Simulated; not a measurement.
# What other settings do to the phonons of Li2TaNbO4 (built on the sites of a database entry of LiNbO2)

Aim: a phonon run on Li2TaNbO4 (built on the sites of a database entry of LiNbO2) at the usual settings, then tests of other inputs against it.

Main program and level: unnamed code; DFT LDA, scalar-relativistic, plane waves, PAW.

The structure was built from a prototype and need not be the compound's stable phase.

## (1) The structure

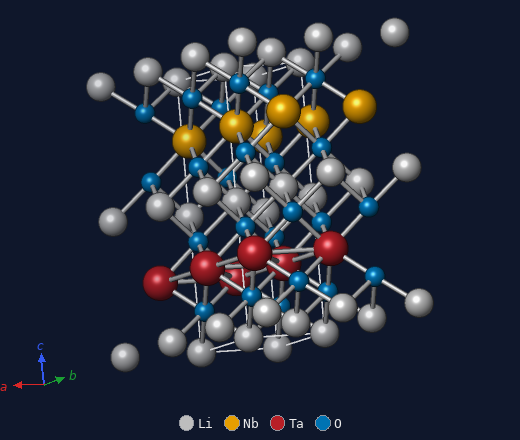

The starting structure, seen from a free direction (lithium light grey, niobium orange, tantalum red, oxygen blue). 2×3×1 cells are drawn. Bonds to atoms that aren't drawn are left out. Some periodic images of atoms are drawn too.

## (2) Linear response at the zone centre

The cell comes from relaxations at this level that are not shown. The zone centre comes first: it holds the modes that light can see, as far as symmetry allows. The response to a homogeneous field gives the Born charges and the dielectric tensor.

input.yaml reads:

```yaml
crystal:
  lattice:
    - [2.8660296729, 2.8063e-06, 0.0]
    - [-1.4330172668, 2.4820531016, 0.0]
    - [0.0, 0.0, 10.2482946898]
  atoms:
    - { symbol: Li, position: [0.0, 0.0, -0.0004504352] }
    - { symbol: Li, position: [0.0, 0.0, 0.5004504352] }
    - { symbol: Nb, position: [0.3333333333, 0.6666666667, 0.75] }
    - { symbol: Ta, position: [0.6666666667, 0.3333333333, 0.25] }
    - { symbol: O, position: [0.3333333333, 0.6666666667, 0.1215667146] }
    - { symbol: O, position: [0.6666666667, 0.3333333333, 0.6223846146] }
    - { symbol: O, position: [0.3333333333, 0.6666666667, 0.3784332854] }
    - { symbol: O, position: [0.6666666667, 0.3333333333, 0.8776153854] }
kpoints:
  mp_grid: { grid: [9, 9, 4] }
hamiltonian:
  xc: lda
scf:
  occupations: { method: fixed }
output:
  eigenvalues: true
phonons:
  method: dfpt
  dielectric: true
  rigid_motions: translations
```

Command:

```bash
> dft run input.yaml --threads 8 --pin off --max-ram 14336MiB --backend cpu --events-out ev --progress --plain --runs-dir out
```

Numbers of over 12 decimals in the logs are rounded to 6 here.

Log:

```text
Engine: dft, aarch64-unknown-linux-gnu
Pseudopotentials: kind: paw
Pseudopotential: Li, paw, valence charge 3, recommended cutoff 420 eV (normal), Li.paw
Pseudopotential: Nb, paw, valence charge 13, recommended cutoff 420 eV (normal), Nb.paw
Pseudopotential: Ta, paw, valence charge 13, recommended cutoff 420 eV (normal), Ta.paw
Pseudopotential: O, paw, valence charge 6, recommended cutoff 420 eV (normal), O.paw
Functional definition: SPW92
  exchange = slater_x
  correlation = pw_c
Crystal: 8 atoms, lattice volume = 72.903 Å³
Basis set: ecut = 420 eV, 1439 PW (Γ), exchange–correlation on 40×40×144 points (8 copies of the dense FFT grid, shifted against one another)
Bands: 36, of which v1, the nominal top of the filled ones, is band 28 counted from 1 (27 counted from 0)
Symmetry: 12 space group operations
k-points: 95 of 324 (irreducible under 2 space group operations, time reversal used)
Non-local potential: Li, projectors of the file, l = 0: 3, l = 1: 2, l = 2: 1
Non-local potential: Nb, projectors of the file, l = 0: 3, l = 1: 2, l = 2: 2, l = 3: 1
Non-local potential: Ta, projectors of the file, l = 0: 3, l = 1: 2, l = 2: 2, l = 3: 1
Non-local potential: O, projectors of the file, l = 0: 2, l = 1: 2, l = 2: 1
PAW form: soft (Blöchl's): semilocal exchange-correlation on the pseudo side does not see the compensation charge
PAW frozen core: Nb, regenerated for the run's functional, and the local potential with it (the file was generated under x = pbe(κ = 0.804, μ = 0.219515), c = pbe(β = 0.066725))
PAW frozen core: Ta, regenerated for the run's functional, and the local potential with it (the file was generated under x = pbe(κ = 0.804, μ = 0.219515), c = pbe(β = 0.066725))
PAW frozen core: O, regenerated for the run's functional, and the local potential with it (the file was generated under x = pbe(κ = 0.804, μ = 0.219515), c = pbe(β = 0.066725))
PAW one-centre angular grid: Li, 110 points (default); XC on 64 Gauss nodes
PAW one-centre angular grid: Nb, 590 points (default); XC on 64 Gauss nodes
PAW one-centre angular grid: Ta, 590 points (default); XC on 64 Gauss nodes
PAW one-centre angular grid: O, 110 points (default); XC on 64 Gauss nodes
Initial density: superposition of atomic densities (neutral atoms: chi_scale 0, normalization atom), corrected by the library's trained network
Initial wavefunctions: pseudopotential atomic-orbital guess
Functional: x = slater, c = lda
SCF iter   1: F=—  HF=-16759.879453 eV  |F-HF|=—  |Δ(HF+E_count)|=         —  Δρ=2.39e-2  dr2=3.75e-1  ethr=1.77e-3  ⟨swp⟩=5.0  Hψ=13266  notcnv=0  defer=565
preconditioner: auto → Resta (q_TF=auto, 2.611 Å⁻¹)  ε∞=5.7  [insulator: Δε(μ)=1.399 eV  Ē_g=12.054 eV  n_scr=26 (ndim 8)  ℏωp=26.1 eV  f_vac=0.000  ε∞_Penn≈5.7]
SCF iter   2: F=—  HF=-16759.790053 eV  |F-HF|=—  |Δ(HF+E_count)|=   8.94e-2  Δρ=8.05e-3  dr2=2.64e-2  ethr=6.70e-4  ⟨swp⟩=2.3  Hψ=5588  notcnv=0  defer=552
SCF iter   3: F=—  HF=-16759.783219 eV  |F-HF|=—  |Δ(HF+E_count)|=   6.83e-3  Δρ=3.58e-3  dr2=6.76e-3  ethr=4.71e-5  ⟨swp⟩=2.0  Hψ=4909  notcnv=0  defer=570
SCF iter   4: F=—  HF=-16759.781447 eV  |F-HF|=—  |Δ(HF+E_count)|=   1.77e-3  Δρ=1.25e-3  dr2=1.01e-3  ethr=1.21e-5  ⟨swp⟩=2.8  Hψ=5611  notcnv=0  defer=562
SCF iter   5: F=—  HF=-16759.781184 eV  |F-HF|=—  |Δ(HF+E_count)|=   2.63e-4  Δρ=4.15e-4  dr2=1.60e-4  ethr=1.80e-6  ⟨swp⟩=2.0  Hψ=4912  notcnv=0  defer=539
SCF iter   6: F=—  HF=-16759.781144 eV  |F-HF|=—  |Δ(HF+E_count)|=   3.91e-5  Δρ=8.29e-5  dr2=1.81e-5  ethr=2.86e-7  ⟨swp⟩=2.0  Hψ=4374  notcnv=0  defer=183
SCF iter   7: F=—  HF=-16759.781140 eV  |F-HF|=—  |Δ(HF+E_count)|=   4.65e-6  Δρ=2.48e-5  dr2=1.26e-6  ethr=3.22e-8  ⟨swp⟩=2.0  Hψ=4311  notcnv=0  defer=169
SCF iter   8: F=—  HF=-16759.781144 eV  |F-HF|=—  |Δ(HF+E_count)|=   4.61e-6  Δρ=6.91e-6  dr2=5.12e-8  ethr=2.25e-9  ⟨swp⟩=2.0  Hψ=5826  notcnv=0  defer=169
SCF iter   9: F=—  HF=-16759.781144 eV  |F-HF|=—  |Δ(HF+E_count)|=   1.13e-8  Δρ=1.11e-6  dr2=9.94e-10  ethr=9.14e-11  ⟨swp⟩=2.0  Hψ=5681  notcnv=0  defer=169
SCF iter  10: F=-16759.781144 eV  HF=-16759.781144 eV  |F-HF|=7.28e-12  |Δ(HF+E_count)|=  1.09e-11  Δρ=2.20e-7  dr2=3.00e-11  ethr=1.00e-12  ⟨swp⟩=12.4  Hψ=18983  notcnv=0
SCF 1 converged in 10 iterations: F = -16759.781144 eV  dr2 = 3.00e-11
  greatest PAW one-centre occupation: 1.000 electrons in one spin orbital (limit 2), on the Li atom at site 1 (counted from 0), in its partial waves of l = 0
NSCF: frozen V_eff on 4 k-points
DFPT response loops at Γ: preconditioner auto → Resta (q_TF=auto, 2.611 Å⁻¹)  ε∞=6.2 (no band partly filled); β = 1.00, the filter's whole step (`scf.mixing.beta` (0.50) is not read by the response loops at its default; to damp them type it under 1.00, their step now; it binds the ground state too); Broyden in place of MSR1
── the response to a field inside a basis, on 10×10×4 k-points: an SCF that follows is theirs, and a resumed run solves both again ──
Bands: 29, of which v1, the nominal top of the filled ones, is band 28 counted from 1 (27 counted from 0)
k-points: 60 of 400 (irreducible under 4 space group operations, time reversal used)
Initial density: handed on by an earlier stage of this run
Initial wavefunctions: pseudopotential atomic-orbital guess (no wavefunctions were taken with the density)
Eigensolver: Dense (60 Hₖ)
SCF iter   1: F=—  HF=-16759.739777 eV  |F-HF|=—  |Δ(HF+E_count)|=         —  Δρ=5.75e-4  dr2=5.25e-5  ethr=1.00e-1
preconditioner: auto → Resta (q_TF=auto, 2.611 Å⁻¹)  ε∞=6.7  [insulator: Δε(μ)=1.700 eV  Ē_g=10.943 eV  n_scr=26 (ndim 8)  ℏωp=26.1 eV  f_vac=0.000  ε∞_Penn≈6.7]
SCF iter   2: F=—  HF=-16759.739760 eV  |F-HF|=—  |Δ(HF+E_count)|=   1.65e-5  Δρ=2.47e-4  dr2=1.71e-5  ethr=9.38e-8
SCF iter   3: F=—  HF=-16759.739757 eV  |F-HF|=—  |Δ(HF+E_count)|=   3.36e-6  Δρ=1.18e-4  dr2=2.58e-6  ethr=3.05e-8
SCF iter   4: F=-16759.739756 eV  HF=-16759.739756 eV  |F-HF|=5.83e-8  |Δ(HF+E_count)|=   6.97e-7  Δρ=1.11e-5  dr2=9.33e-8  ethr=4.61e-9
SCF 1 converged in 4 iterations: F = -16759.739756 eV  dr2 = 9.33e-8
DFPT response loops at Γ: preconditioner auto → Resta (q_TF=auto, 2.611 Å⁻¹)  ε∞=5.9 (no band partly filled); β = 1.00, the filter's whole step (`scf.mixing.beta` (0.50) is not read by the response loops at its default; to damp them type it under 1.00, their step now; it binds the ground state too); Broyden in place of MSR1
WARN: field response: ε∞ stands inside a basis, on 10×10×4 points; the force constants stand on the 9×9×4 k-mesh, whose period is 11.98 times the interband length at k = (0.0000, 0.0000, 0.0000), direct gap 1.551 eV, under 14: take them and everything formed from them as unconverged, and compare with a denser kpoints.mp_grid
SCF converged after 10 iterations
Free energy (F): -16759.781144 eV
Harris-Foulkes:  -16759.781144 eV  (|F-HF|=7.28e-12)
Internal energy: -16759.781144 eV  (E = F + TS)
E sigma→0 (E₀):  -16759.781144 eV
Fermi energy:    14.348014 eV
--- Per-component energies (eV) ---
  E_band       = -336.351656
  E_kinetic    = 1517.810786
  E_local      = -2990.334760  (includes V_loc(G=0)·N_el)
  E_nonlocal   = 277.118189
  E_hartree    = 1042.697262
  E_xc         = -709.132449
  E_vxc        = -825.949612  (∫ρ·V_xc dr)
  E_paw        = -11740.688869  (= ΣΔE_a)
  E_vpaw       = -400.401361  (= ΣTr[D̂ρ^β])
  E_aug_tail   = 0.010521  (compensation charges beyond the density's cutoff)
  E_ewald      = -4158.334107
  E_core_change = 1.072283  (= ΣΔE_core)
  E_smearing   = -0.000000  (= −TS)
  E_closure    = 0.000000  (closes the sum)
  Σ components = -16759.781144   (vs F -16759.781144, Δ=0.00e0)
--- Band table (eV; the first three rows and the last of 95) ---
  k-point 0: bands = [... 24 lower, 9.6775, 10.3922, 13.7796, 14.3480, 15.8993, 15.8993, 16.4439, 16.4439, ... 4 higher]
  k-point 1: bands = [... 24 lower, 9.6659, 10.1515, 13.8742, 14.3097, 15.9018, 15.9018, 16.4413, 16.4413, ... 4 higher]
  k-point 2: bands = [... 24 lower, 9.6490, 9.6490, 13.9897, 14.2474, 15.9045, 15.9045, 16.4388, 16.4388, ... 4 higher]
  k-point 94: bands = [... 24 lower, 9.7312, 9.7976, 12.7724, 13.0653, 16.5957, 17.1709, 17.7740, 18.3367, ... 4 higher]
--- Phonons (Γ-DFPT): 10 representative perturbations + reference, on 95 of 324 k-points (Σ response iterations 35) ---
  k mesh reduced under 2 symmetry operations, with k and −k counted as one. Each operation leaves every solved perturbation unchanged. A smaller set is not considered because the run solves the response to a homogeneous field
  ASR residual: 1.177e-4 → 0.000e0 eV/Å²; symmetrization residual: 1.963e-4 eV/Å²
  ASR residual per site (eV/Å²): 7.42e-5 7.42e-5 5.61e-5 3.61e-5 1.08e-5 1.18e-4 1.08e-5 1.18e-4
  Γ frequencies (cm⁻¹): 0.00 0.00 0.00 65.25 65.25 129.90 225.03 225.03 232.12 232.12 424.58 431.20 431.20 436.86 436.86 437.38 437.38 469.62 469.62 503.91 619.39 645.36 691.30 710.47
  ε∞ (high-frequency dielectric tensor):
       10.250143    -0.000000     0.000000
       -0.000000    10.250143     0.000000
        0.000000     0.000000     3.859819
  ε⁰ (static dielectric tensor: ions relaxed, cell fixed):
       17.008563    -0.000000     0.000000
       -0.000000    17.008563    -0.000000
        0.000000    -0.000000     8.790146
  ε⁰ − ε∞ (ionic part):
        6.758420    -0.000000     0.000000
       -0.000000     6.758420    -0.000000
        0.000000    -0.000000     4.930327
  softest optical mode at Γ: 65.25 cm⁻¹; the repairs (sum rule, projections) moved no ω² at Γ by more than (13.69 cm⁻¹)²
  Born effective charges Z* (e; rows j = field, columns β = displacement):
    site 0:
         1.11219   -0.00000    0.00000
        -0.00000    1.11219    0.00000
         0.00000    0.00000    1.70650
    site 1:
         1.11219   -0.00000    0.00000
        -0.00000    1.11219    0.00000
         0.00000    0.00000    1.70650
    site 2:
         2.49779   -0.00000    0.00000
        -0.00000    2.49779    0.00000
         0.00000    0.00000    1.41840
    site 3:
         2.76621   -0.00000    0.00000
        -0.00000    2.76621    0.00000
         0.00000    0.00000    1.50513
    site 4:
        -1.93670    0.00000   -0.00000
         0.00000   -1.93670    0.00000
        -0.00000   -0.00000   -1.60941
    site 5:
        -1.80750    0.00000   -0.00000
         0.00000   -1.80750   -0.00000
        -0.00000   -0.00000   -1.55885
    site 6:
        -1.93670    0.00000   -0.00000
         0.00000   -1.93670   -0.00000
        -0.00000   -0.00000   -1.60941
    site 7:
        -1.80750    0.00000   -0.00000
         0.00000   -1.80750    0.00000
        -0.00000   -0.00000   -1.55885
  Z* charge neutrality: 5.005e-3 e pre-enforcement
  solved inside a basis spanned on kpoints, on 10×10×4 k-points, its susceptibility summed on 16×16×4: ε∞ is read to err by 4.7e-2, Z* by 1.6e-2 e (field_mesh: kpoints solves on kpoints); Z* is corrected for what the basis lacks
  optical modes at Γ without the LO–TO term, one row a degenerate level:
      ω (cm⁻¹)  modes    IR ((D/Å)²/amu)
         65.25      2             0.0000
        129.90      1             0.0001
        225.03      2             0.0000
        232.12      2            11.4225
        424.58      1            26.6661
        431.20      2             0.0000
        436.86      2            29.4725
[...]
optical modes at Γ + LO–TO along q̂ = [1.0000, 0.0000, 0.0000]:
      ω (cm⁻¹)  modes    IR ((D/Å)²/amu)
[...]
optical modes at Γ + LO–TO along q̂ = [0.0000, 1.0000, 0.0000]:
      ω (cm⁻¹)  modes    IR ((D/Å)²/amu)
[...]
optical modes at Γ + LO–TO along q̂ = [0.0000, 0.0000, 1.0000]:
      ω (cm⁻¹)  modes    IR ((D/Å)²/amu)
[...]
225.03      2             0.0000
        232.12      2            11.4225
        431.20      2             0.0000
        436.86      2            29.4725
        437.38      2             0.0000
        469.62      2            21.0823
        503.91      1             0.0000
        546.92      1             5.8558
        645.36      1             0.0000
        691.30      1             0.0000
        702.67      1             5.7911
        733.69      1            22.9816
```

It took 65 s on 8 threads of Arm Neoverse V2, shared host; peak memory 1.3 GiB; 7.8 min of CPU time.

The column dr2 measures how far the density is from self-consistency, as an energy; F and HF (Harris–Foulkes) agree once it is small.

Numbers from this step:

```
gap on the k-mesh                                       : 1.551 eV
volume per atom                                         : 9.113 Å³
sum-rule residual before enforcement                    : 1.18e-4 eV/Å²
miss of the charge sum rule                             : 0.005005 e
estimated error of the dielectric tensor                : 0.04678
estimated error of the Born charges                     : 0.01597 e
point group                                             : -6m2
highest optical mode at the zone centre (no LO-TO term) : 710.5 cm⁻¹
lowest optical zone-centre mode                         : 65.25 cm⁻¹
mean high-frequency dielectric constant                 : 8.12
largest Born charge (third of the trace)                : 2.346 e
mean static dielectric constant                         : 14.27
top of the zone-centre spectrum with the field          : 733.7 cm⁻¹
```

Without the LO-TO term. Patterns of degenerate modes are one choice out of their space. Modes at Γ, with each element's share of the kinetic energy:

```csv
mode,frequency (cm⁻¹),symmetry,Li %,Nb %,Ta %,O %
1,0.0,acoustic,4,26,51,18
2,0.0,acoustic,4,26,51,18
3,0.0,acoustic,4,26,51,18
4,65.2,E',0,47,33,19
5,65.2,E',0,47,33,19
6,129.9,A2'',0,48,34,18
7,225.0,E'',98,0,0,2
8,225.0,E'',98,0,0,2
9,232.1,E',94,3,2,0
10,232.1,E',94,3,2,0
11,424.6,A2'',92,1,0,7
12,431.2,E'',2,0,0,98
13,431.2,E'',2,0,0,98
14,436.9,E',1,0,13,86
15,436.9,E',1,0,13,86
16,437.4,E'',0,0,0,100
17,437.4,E'',0,0,0,100
18,469.6,E',0,23,0,77
19,469.6,E',0,23,0,77
20,503.9,A1',67,0,0,33
21,619.4,A2'',4,10,11,76
22,645.4,A1',0,0,0,100
23,691.3,A1',33,0,0,67
24,710.5,A2'',0,15,3,81
```

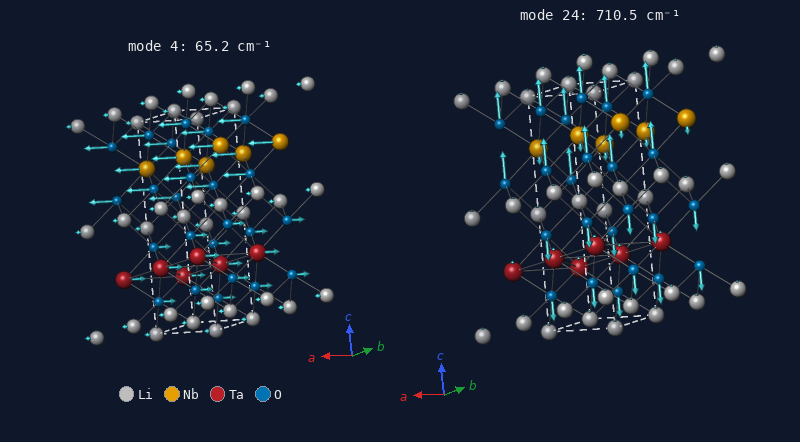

Displacement patterns of modes 4 and 24 at Γ; arrows are exaggerated. Bonds to atoms that aren't drawn are left out. 2×3×1 cells are drawn. Some periodic images of atoms are drawn too.

Before it was imposed, the acoustic sum rule was missed by 1.2e-4 eV/Å² and the charge sum rule by 0.0050 e. Small misses are needed for a sound result but don't prove that mesh and cutoff are converged. The lowest optical mode is real, 65.2 cm⁻¹.

The log warns of the k mesh: “the force constants stand on the 9×9×4 k-mesh, whose period is 11.98 times the interband length at k = (0.0000, 0.0000, 0.0000), direct gap 1.551 eV, under 14: take them and everything formed from them as unconverged”.

[end of part 1 of 2]

[Logs are printed without paths, hosts, clocks, repeated set-up lines and the standing remarks that a program may print on its own settings, such as how far it seeks lower states.]

[Hosts, paths, dates, database ids (printed as entryN), source tags and the programs' standing remarks are cut or masked in the printed files.]
